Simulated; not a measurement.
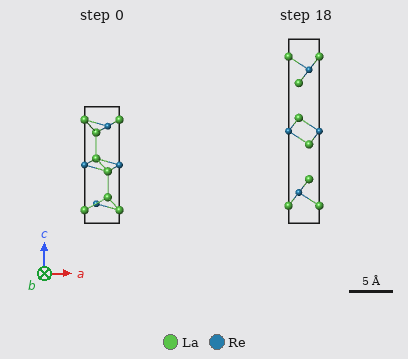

The structure of crystalline La2Re (a generated structure, set up in R-3m) (coarse preliminary run) before (left) and after (right) a relaxation, at one scale.

The picture is a ball-and-stick view of the conventional cell (3 times the calculation's cell), seen along the b axis. Lengths and directions refer to the drawn axes.

Level of theory: DFT PBE, scalar-relativistic, plane waves, PAW. Settings: plane-wave cutoff 420 eV; k-point mesh 6 × 6 × 6; occupations gaussian; smearing width 0.1 eV; no spin polarisation; cell and atoms relaxed; force threshold 0.04 eV/Å; at most 70 steps.

> Summarise the run.

The energy falls by 585 meV per atom in 15 accepted moves (18 points after the start). Largest force component: 0.57 eV/Å at the start, 0.0014 eV/Å at the end. Pressure: 7.08 GPa at the start and 0.08 GPa at the end. At 3 points the geometry stayed and the basis and grid were re-selected for the new cell (energy shift of 67.2 meV per atom at most each time). The largest moves relative to the cell, 0.36 Å, are those of La atoms. Re stays in place. The drawn cell changes as follows: a = b 4.730 → 4.181 Å (−11.6 %), c 13.663 → 21.597 Å (+58.1 %); the volume changes by +23.6 %. Among the contacts that change: La–La 3.042 → 4.086 Å, La–La 3.121 → 3.940 Å, La–Re 2.833 → 2.873 Å. Near contacts open, among them: La–La (3.04 → 4.09 Å). Among the angles between lasting bonds that change: La–Re–La 66.8° → 86.6°, La–Re–La 113.2° → 93.4°, Re–La–Re 113.2° → 93.4°. The space group stays R-3m (No. 166).

The PBE cell relaxation behind this (3 atoms in its input) took 99 s on one thread of Intel Xeon at 2.7 GHz, with a peak memory of 0.54 GiB. The command was `dft run input.yaml --threads 1 --pin off --max-ram 2560MiB --backend cpu --events-out ev --progress --plain --runs-dir out`. The host was shared, and the program was a development build.
